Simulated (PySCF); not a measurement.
# C₅H₁₃NOSi₂ (SMILES N[SiH2][SiH2]O[C@H]1C=CCC1): what the fields show

Input

```
{"job": {"kind": "nmr", "xc": "PBE0", "basis": "pcSseg-1"}, "charge": 0, "multiplicity": 1}
N      4.561350     0.150678     0.068019
Si     3.045235    -0.489831    -0.457590
Si     1.501527     0.785345     0.638288
O      0.140224     0.172037     0.011356
C     -1.192810     0.538972     0.246712
C     -1.875068     0.899195    -1.043116
C     -2.914763     0.124963    -1.294584
C     -3.161724    -0.881564    -0.214641
C     -2.008196    -0.658782     0.779573
H      5.404470    -0.211271    -0.347233
H      4.718652     0.305815     1.050266
H      2.922212    -1.949112    -0.230206
H      3.125103    -0.350484    -1.918375
H      1.536567     2.246893     0.436116
H      1.469316     0.674220     2.114325
H     -1.213536     1.385056     0.946255
H     -1.488551     1.688429    -1.662853
H     -3.553404     0.182725    -2.159766
H     -4.133855    -0.709139     0.252868
H     -3.168691    -1.895292    -0.619997
H     -2.375223    -0.464087     1.785583
H     -1.349246    -1.525381     0.816582
```

Run with:

```sh
OMP_NUM_THREADS=1 python probes_run.py task.json out
```

Geometry: GFN2-xTB.

The calculation used PySCF 2.14.0, PBE0/pcSseg-1, SCF density, gas phase, non-relativistic.

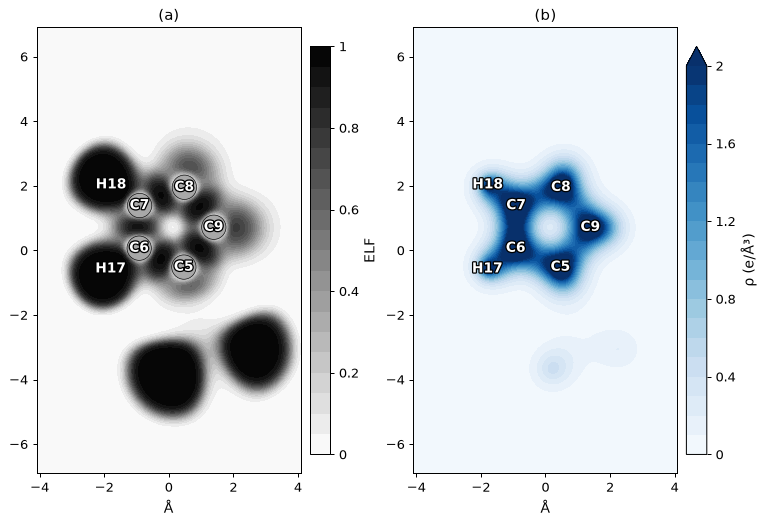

Figure 1. (a) electron localisation function; (b) total electron density on the plane of atoms C7, C6 and H17. Grey discs cover the atomic cores in the ELF map.

Read the bonding off the picture.

Answer. The section cuts through C and H sites. C–C (1.32 Å): ρ is about 2.3 e/Å³ halfway; the ELF peaks at about 0.90 between the atoms; a short, multiple covalent bond. C–C (1.50 Å): ρ is about 1.7 e/Å³ halfway; the ELF peaks at about 0.95 between the atoms; a covalent bond.

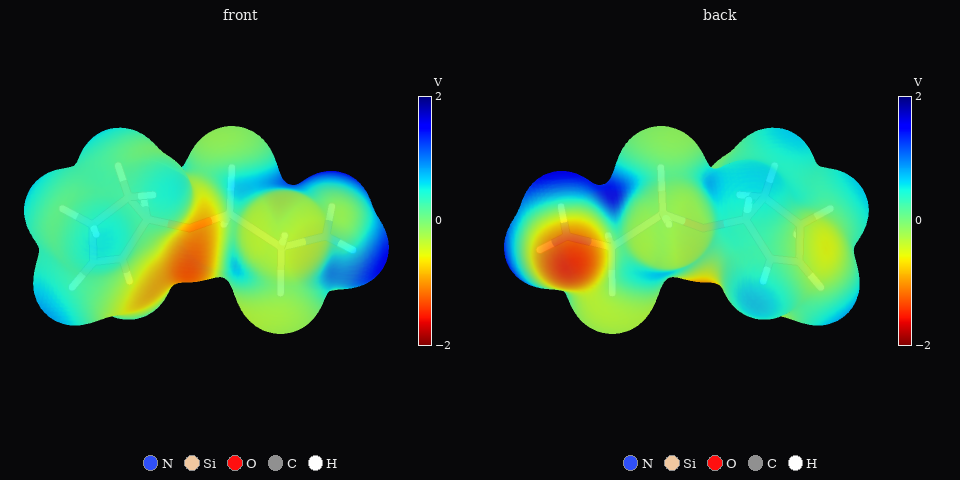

Figure 2. The electrostatic potential painted on the density surface at 0.002 e/bohr³, seen from the front and from behind; the colour scale runs from red (negative) to blue (positive).

Which sites attract a positive test charge, and which a negative one?

Answer. A positive charge is drawn to the negative regions and a negative charge to the positive ones. The most negative region (about −1.4 V) lies over N1, the most positive (about +1.5 V) over Si3, H10 and H11. N1 is a likely acceptor of a hydrogen bond.

Time and hardware: the PBE0/pcSseg-1 NMR shielding run behind this (22 atoms in its input) took 70 s on one thread of Arm Neoverse V1, with a peak memory of 1.1 GiB. The host was shared with other jobs.
